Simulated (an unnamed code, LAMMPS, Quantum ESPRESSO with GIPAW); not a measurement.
# Separating shift and quadrupolar coupling in 27Al MQMAS of a model aluminosilicate glass

The model is an aluminosilicate glass of 43 atoms, Si3Al8Sr7O25, relaxed by DFT; shifts by GIPAW (PBE, against aqueous Al3+), field gradients by PAW. The triple-quantum MAS spectrum is simulated at 11.7 T (129.9 MHz, spin 5/2), sheared, with both axes in ppm so that δ_F1 = δ_iso − (10/17) δ_QIS and the centre of gravity δ_F2 = δ_iso + δ_QIS.

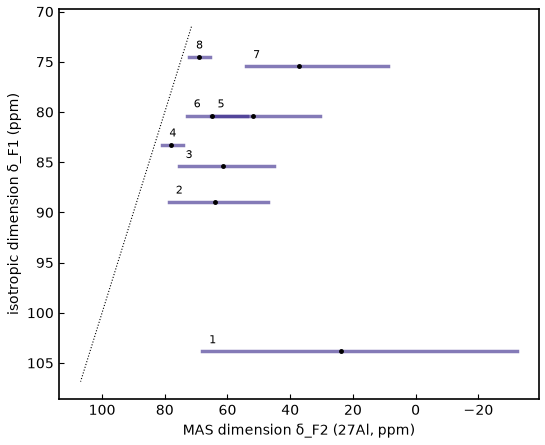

Each bar is the ridge of one atom, or of like atoms, drawn over its width; the dot is its centre of gravity, and the dotted line is δ_F1 = δ_F2.

| ridge | atoms | δ_F1 (ppm) | δ_F2 (ppm) |
| --- | --- | --- | --- |
| 1 | 1 | 103.86 | 23.66 |
| 2 | 1 | 88.95 | 64.07 |
| 3 | 1 | 85.41 | 61.53 |
| 4 | 1 | 83.26 | 77.88 |
| 5 | 1 | 80.36 | 51.94 |
| 6 | 1 | 80.35 | 64.97 |
| 7 | 1 | 75.45 | 37.34 |
| 8 | 1 | 74.50 | 69.15 |

Q: What are the isotropic shift and the quadrupolar product behind each ridge?

δ_iso = (17 δ_F1 + 10 δ_F2) / 27 and δ_QIS = (17/27)(δ_F2 − δ_F1) = −6000 (P_Q/ν0)² ppm, with P_Q = |C_Q| (1 + η²/3)^½.

| ridge | δ_iso (ppm) | P_Q (MHz) | surroundings in the model | mean bond (Å) | bridge angle (°) |
| --- | --- | --- | --- | --- | --- |
| 1 | 74.2 | 11.92 | Al[4] | 1.785 | 130 |
| 2 | 79.7 | 6.64 | Al[4] | 1.778 | 131 |
| 3 | 76.6 | 6.50 | Al[4] | 1.778 | 132 |
| 4 | 81.3 | 3.09 | Al[4] | 1.780 | 140 |
| 5 | 69.8 | 7.09 | Al[4] | 1.788 | 138 |
| 6 | 74.7 | 5.22 | Al[4] | 1.794 | 136 |
| 7 | 61.3 | 8.22 | Al[4] | 1.812 | 145 |
| 8 | 72.5 | 3.08 | Al[4] | 1.754 | 151 |

The last columns come from the model and can't be read from the spectrum alone. Sites with P_Q over about 8 MHz are hard to excite and would be weak in a measured spectrum. The shares of structural units belong to this one small cell, cooled at 100 K/ps, and are not those of a real glass; strain and the lack of motion tend to raise C_Q of tetrahedral and modifier sites. Non-bridging oxygen on aluminium is rare in real glasses unless modifiers are in large excess, and a fast quench makes more of it. In tests on four oxide crystals this set-up gave field gradients 4 to 9 % above those of a second PAW code at oxygen, and 6 % below at Al in corundum. The response used a single k-point, (¼, ¼, ¼). In tests on three oxide cells of about 25 atoms that left errors of 1 to 3.5 ppm on Si and Al, under 1 ppm on B, Li and H and 5 to 12 ppm on O (r.m.s., against a shifted 2×2×2 mesh); other nuclei were not tested. Spans missed by up to 10 ppm on Si and Al and by tens of ppm on O, so none are given for anions. The reference line of 27Al has a scatter of 4.0 ppm.

Wall times in the study that this comes from, which may hold more runs than are used here (PBE, Sr7Al8Si3O25, 43 atoms), on shared hosts:

| program | run | k-mesh | cutoff | hardware | wall time |
| --- | --- | --- | --- | --- | --- |
| unnamed code | SCF and fields at the nuclei | 2×2×2 | 420 eV | 4 threads of Arm Neoverse V2 | 30 s |

Each time is that of one step. Some steps read the files of earlier runs, which need not all be listed here.

[Hosts, paths, dates, database ids (printed as entryN), source tags and the programs' standing remarks are cut or masked in the printed files.]

[Where a shifted k mesh is named, it is that of the shielding runs; field gradients and relaxations by the unnamed code can have run on the unshifted mesh.]

[This study's Quantum ESPRESSO runs used a patched development version (8.0dev).]
